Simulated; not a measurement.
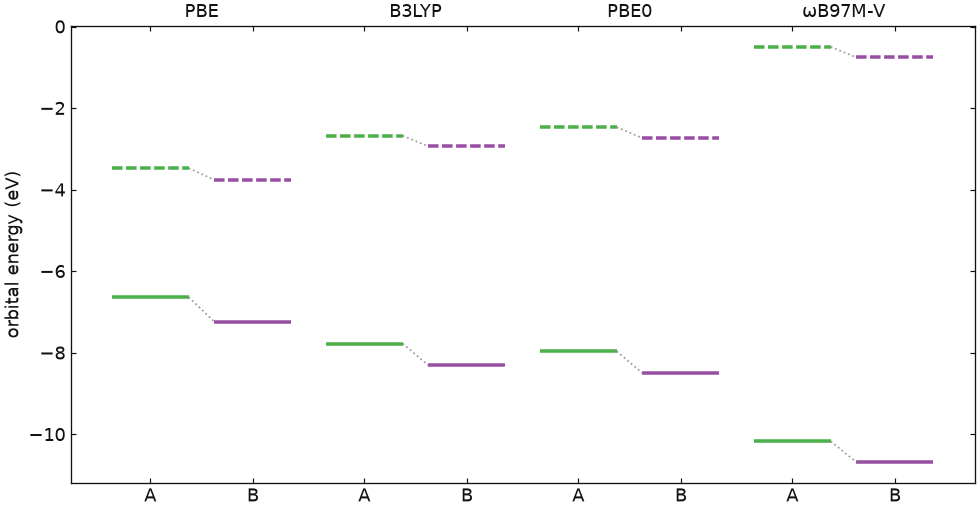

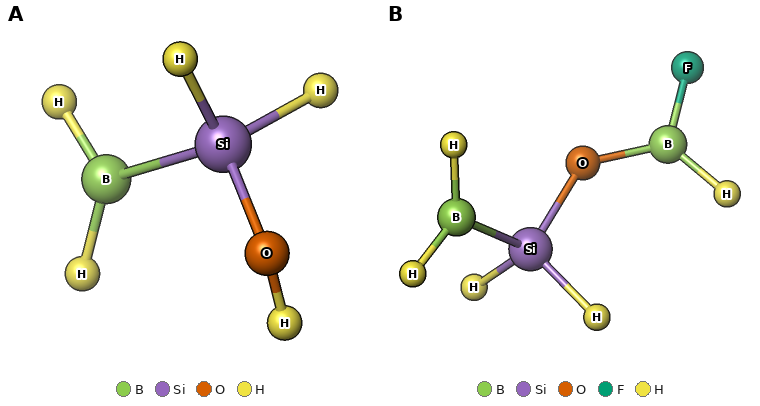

One change: A, BSiH₅O (SMILES B[SiH2]O), becomes B, B₂SiH₅OF (SMILES B[SiH2]OBF). H on O is replaced by BHF (bound through B). HOMO (solid) and LUMO (dashed) computed in def2-TZVPP at PBE0-D4/def2-TZVP geometries, both minima by their frequencies, gas phase.

What does the change do to HOMO and LUMO?

Answer. PBE: the HOMO falls by 0.61 eV, the LUMO falls by 0.29 eV, and the separation goes from 3.16 to 3.48 eV. B3LYP: the HOMO falls by 0.54 eV, the LUMO falls by 0.26 eV, and the separation goes from 5.10 to 5.37 eV. PBE0: the HOMO falls by 0.54 eV, the LUMO falls by 0.27 eV, and the separation goes from 5.50 to 5.77 eV. ωB97M-V: the HOMO falls by 0.51 eV, the LUMO falls by 0.26 eV, and the separation goes from 9.67 to 9.93 eV.

Do the functionals agree on the effect?

Answer. They agree on the direction for both levels; the HOMO shift lies between −0.61 and −0.51 eV and the LUMO shift between −0.29 and −0.26 eV, while the separations themselves differ by up to 6.5 eV between functionals.

Known limits of this run: one conformer of each flexible molecule.
